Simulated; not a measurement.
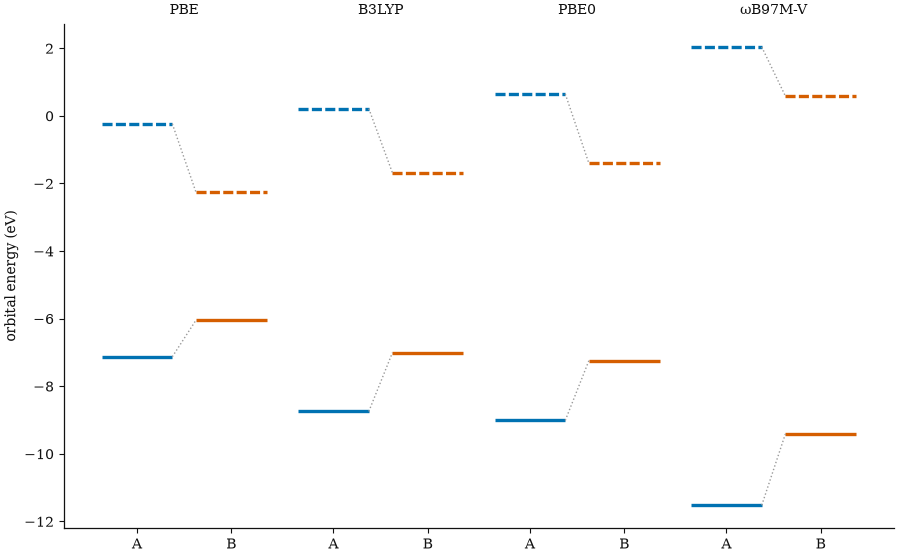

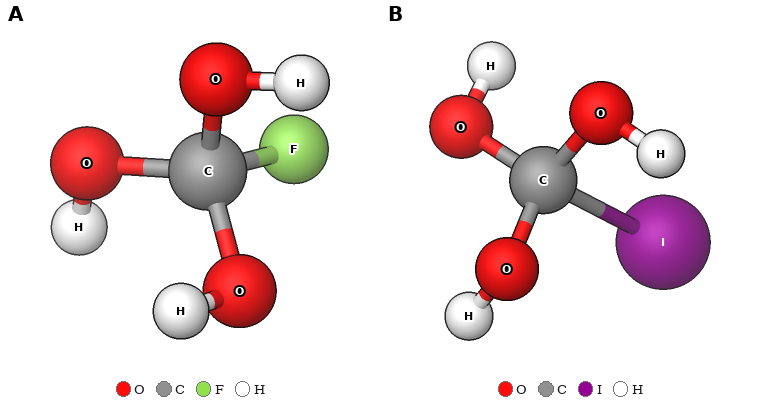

One change: A, CH₃FO₃ (SMILES OC(O)(O)F), becomes B, CH₃IO₃ (SMILES OC(O)(O)I). F on C is replaced by I. HOMO (solid) and LUMO (dashed) computed in def2-TZVPP at PBE0-D4/def2-TZVP geometries, both minima by their frequencies, gas phase. Empty levels above zero depend strongly on the basis.

**What does the change do to HOMO and LUMO?**

PBE: the HOMO rises by 1.08 eV, the LUMO falls by 2.02 eV, and the separation goes from 6.89 to 3.80 eV. B3LYP: the HOMO rises by 1.74 eV, the LUMO falls by 1.89 eV, and the separation goes from 8.96 to 5.33 eV. PBE0: the HOMO rises by 1.77 eV, the LUMO falls by 2.05 eV, and the separation goes from 9.66 to 5.84 eV. ωB97M-V: the HOMO rises by 2.11 eV, the LUMO falls by 1.45 eV, and the separation goes from 13.56 to 10.00 eV.

**Do the functionals agree on the effect?**

They agree on the direction for both levels; the HOMO shift lies between 1.08 and 2.11 eV and the LUMO shift between −2.05 and −1.45 eV, while the separations themselves differ by up to 6.7 eV between functionals.

Caveats: core potentials past krypton; spin-orbit coupling is left out, and with I it can shift these values.
